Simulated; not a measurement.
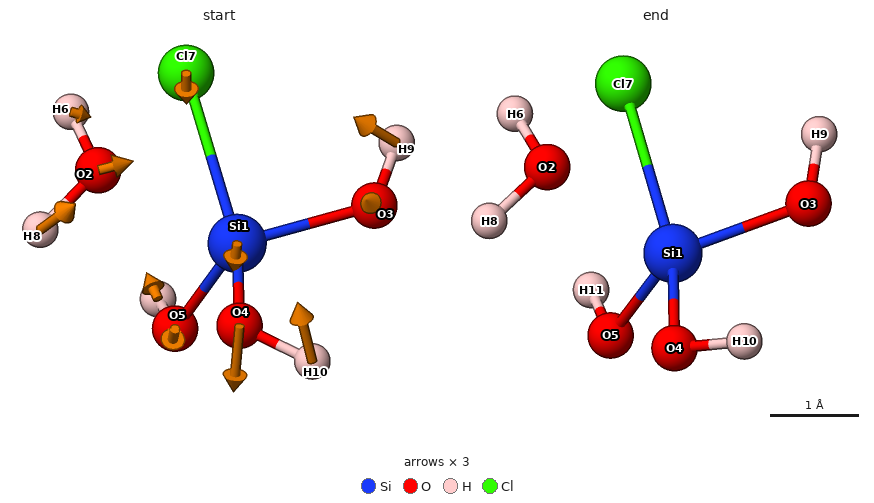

The structure of SiH$_{5}$O$_{4}$Cl before (left) and after (right) a constrained relaxation, at one scale. The orange arrows give the displacements, magnified 3 times.

Style: ball-and-stick. Shown from a free direction.

The reaction that was planned forms Si1–Cl7, O2–H6 and breaks Si1–O2, H6–Cl7 (atoms numbered from 1 in input order).

The calculation used RKS PBE0-D4/def2-SVP.

Input
```yaml
crystal:
  periodic: [false, false, false]
  atoms:
    - {symbol: Si, position_ang: [-0.093700, -0.123600, -0.351600]}
    - {symbol: O, position_ang: [-0.179500, -0.116500, 1.690200]}
    - {symbol: O, position_ang: [0.566100, -1.167200, -1.406600]}
    - {symbol: O, position_ang: [-1.578600, -0.764600, -0.172800]}
    - {symbol: O, position_ang: [-0.430900, 1.412400, -0.744300]}
    - {symbol: H, position_ang: [0.667900, 0.306900, 1.925300]}
    - {symbol: Cl, position_ang: [2.107400, 0.487400, 0.364800]}
    - {symbol: H, position_ang: [-0.943400, 0.391400, 1.980800]}
    - {symbol: H, position_ang: [1.510700, -1.152600, -1.556500]}
    - {symbol: H, position_ang: [-1.911200, -1.310300, -0.879200]}
    - {symbol: H, position_ang: [0.285000, 2.036800, -0.850100]}
basis:
  gaussian: {orbitals: def2-SVP}
hamiltonian: {xc: pbe0, dispersion: d4}
relax: {f_tol: 0.04, max_steps: 150, escape_saddle: false, constraints: [{distance: [0, 6]}, {distance: [1, 5]}, {distance: [0, 1]}, {distance: [5, 6]}]}
```

Command:
```bash
dft run in.yaml --threads 8 --pin off --events-out ev --progress --plain --max-ram 19148MiB
```

**What changed between the two?**

Over 8 geometry steps the energy falls by 11.6 kJ/mol. The largest force component left free by the constraints goes from 0.92 to 0.037 eV/Å. O4 moves most after the best rigid fit: 0.30 Å. Largest moves by element: O 0.30 Å, H 0.28 Å, Cl 0.16 Å, Si 0.14 Å. Among the contacts that change: Si1–O4 1.627 → 1.662 Å, Si1–O3 1.624 → 1.647 Å, Si1–O5 1.621 → 1.643 Å, O4–H10 0.953 → 0.962 Å. Among the angles between lasting bonds that change: Si1–O5–H11 119.3° → 111.1°, Si1–O3–H9 119.6° → 111.7°, O3–Si1–O5 122.4° → 129.7°. Among other motions, groups turn about Si1–O4 by about 35°. The run took 11 s on 8 threads of Arm Neoverse V2, on a shared host.
